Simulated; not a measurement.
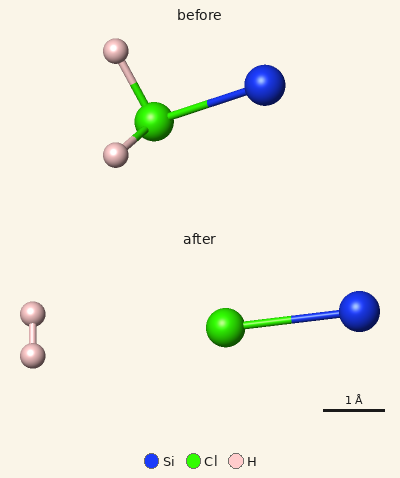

The structure of SiH2Cl (charge −1) before (top) and after (bottom) a relaxation, at one scale.

Style: ball-and-stick. Shown at a tilt.

These are results of RKS PBE-D4/def2-SVPD, not measurements. Set-up: force threshold 0.03 eV/Å; at most 250 steps.

**What changed between the two?**

Over 13 geometry steps the energy falls by 6.801 eV. The largest force component goes from 4.1 to 0.022 eV/Å. The atom that moves furthest after the best rigid fit is the Si atom (1.56 Å). By element the largest moves are Si 1.56 Å, H 1.51 Å, Cl 1.34 Å. Among the contacts that change: Cl–H 1.330 → 3.204 Å, H–H 1.918 → 0.768 Å, Cl–Si 2.246 → 2.276 Å. New bonds form: H–H (1.92 → 0.77 Å). Bonds break: Cl–H (1.33 → 3.20 Å). Cost: 18 s on 2 threads of Intel Xeon Platinum 8175M @ 2.50GHz, with other jobs on the host.
